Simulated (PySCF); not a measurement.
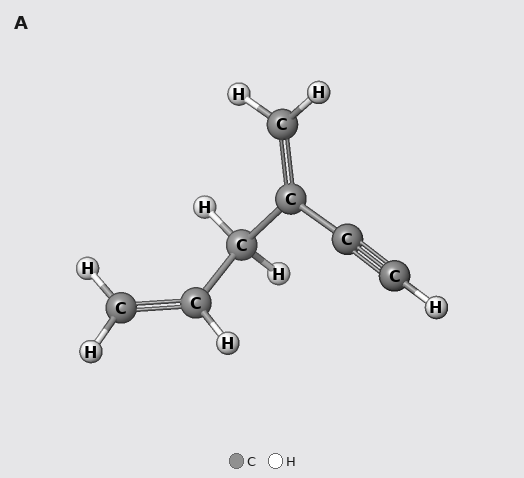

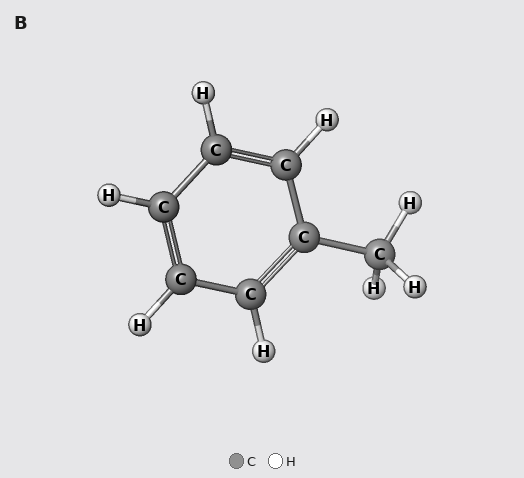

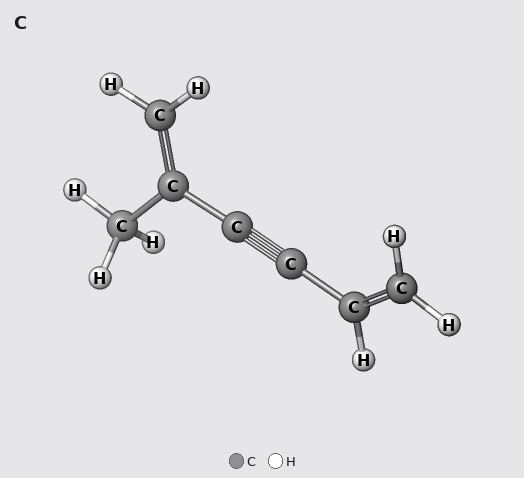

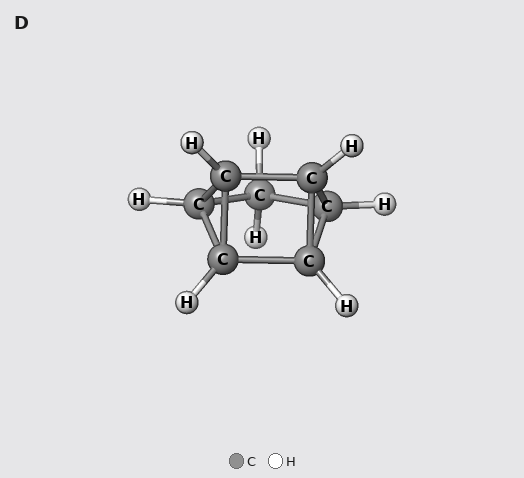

4 stationary structures of one formula. Geometries: PBE0-D3(BJ)/def2-SVP. Electronic energies: PBE0-D3(BJ)/def2-SVP (PySCF 2.14.0), without zero-point energy. No frequency run is at hand to confirm each as a minimum. Each is one conformer, not always the lowest.

Are they conformers, stereoisomers or constitutional isomers?

Answer. They are constitutional isomers of C7H8: A `C#CC(=C)CC=C`, B `Cc1ccccc1`, C `C=CC#CC(=C)C`, D `C1[C@H]2[C@@H]3[C@H]2[C@@H]2[C@H]1[C@H]32`.

Which structure is the most stable?

Answer. B is lowest; D lies 58.9 kcal/mol above it, C lies 75.0 kcal/mol above it, A lies 85.4 kcal/mol above it.

Time and hardware: 4 timed runs behind this (PBE0-D3(BJ)/def2-SVP geometry optimisation; inputs of 15 atoms) took 19 s to 2.7 min of wall time each, on one thread (processor not recorded).
